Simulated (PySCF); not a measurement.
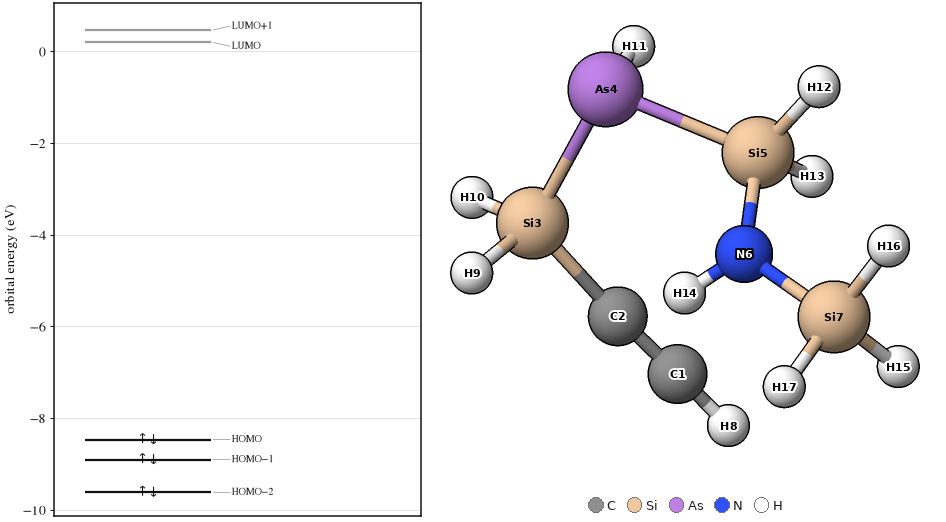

C₂H₁₀AsNSi₃, SMILES C#C[SiH2][AsH][SiH2]N[SiH3]. Kohn-Sham orbital energies near the frontier, CAM-B3LYP/def2-SVPD in PySCF, at a GFN2-xTB geometry (no frequency check), isolated molecule; empty levels in grey, levels within 0.03 eV side by side.

Q: Where do the frontier orbitals lie?

A: HOMO at −8.47 eV, LUMO at 0.19 eV, 8.67 eV apart.

Q: How far below the HOMO does the next level lie?

A: 0.44 eV.

Q: List the levels with the atoms that carry most of them (a dash for levels above zero or within 0.03 eV of another, where shares mean little).

A:
```csv
orbital,energy (eV),Löwdin shares
LUMO+1,0.46,–
LUMO,0.19,–
HOMO,−8.47,"As4 41 %, N6 16 %, Si5 12 %"
HOMO−1,−8.91,"N6 38 %, As4 20 %, Si7 8 %"
HOMO−2,−9.62,"As4 23 %, C2 18 %, C1 17 %"
```

Known limits of this run: the tight-binding geometry is rougher than a DFT one and adds to the error; one conformer of a flexible molecule; empty levels above zero depend strongly on the basis.

Run time: the TDDFT CAM-B3LYP/def2-SVPD run behind this (17 atoms in its input) needed 2.5 min of wall time on one thread of Arm Neoverse N1, with a peak memory of 1.2 GiB. The host was shared with other jobs, which can slow a run.
